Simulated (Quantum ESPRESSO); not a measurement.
# Electron bands of Sb

A single layer of Sb with a hexagonal cell, 1.6 Å from its lowest to its highest nuclei, with a = 4.127 Å in the plane. The bands below were computed with PBE in Quantum ESPRESSO (a plane-wave cutoff of 1197 eV). Dots are the computed points. Zero is the top of the valence band.

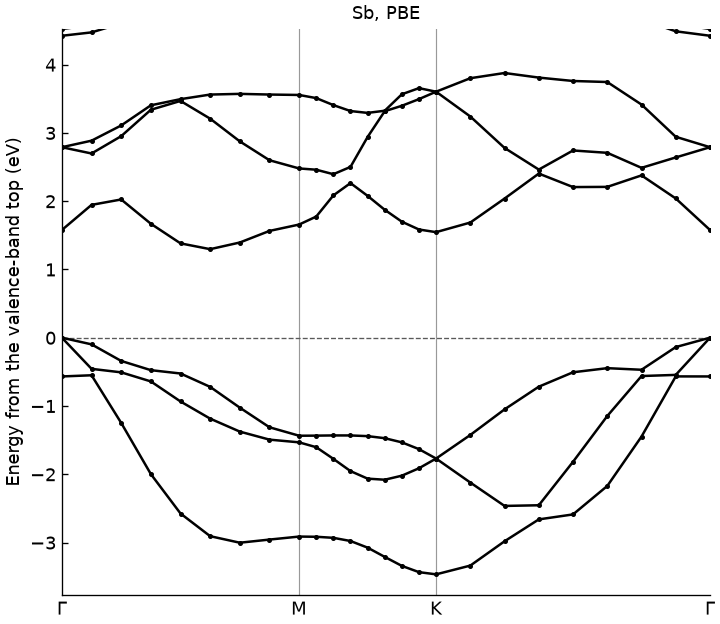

**Where on the path does the valence band peak?** At Γ.

**Where is the bottom of the conduction band?** Between M and Γ (about 37 % of the way from M).

**Is the gap on this path direct, and how large is it?** Indirect, 1.30 eV; the smallest vertical gap is 1.58 eV.

PBE as a rule gives too small a gap, so the measured one is probably larger. Spin–orbit coupling is left out.

Wall times in the study that this comes from, which may hold more runs than are used here (Quantum ESPRESSO's pw.x, PBE, Sb, 2 atoms, cutoff 88 Ry), all on 4 MPI ranks of Arm Neoverse V1, shared host:

| run | k-mesh | wall time |
| --- | --- | --- |
| SCF | 9×9×1 | 29 s |
| bands at fixed density | – | 16 s |

Each time is that of one step. Some steps read the files of earlier runs, which need not all be listed here.

[This study's Quantum ESPRESSO runs used version 7.5.]
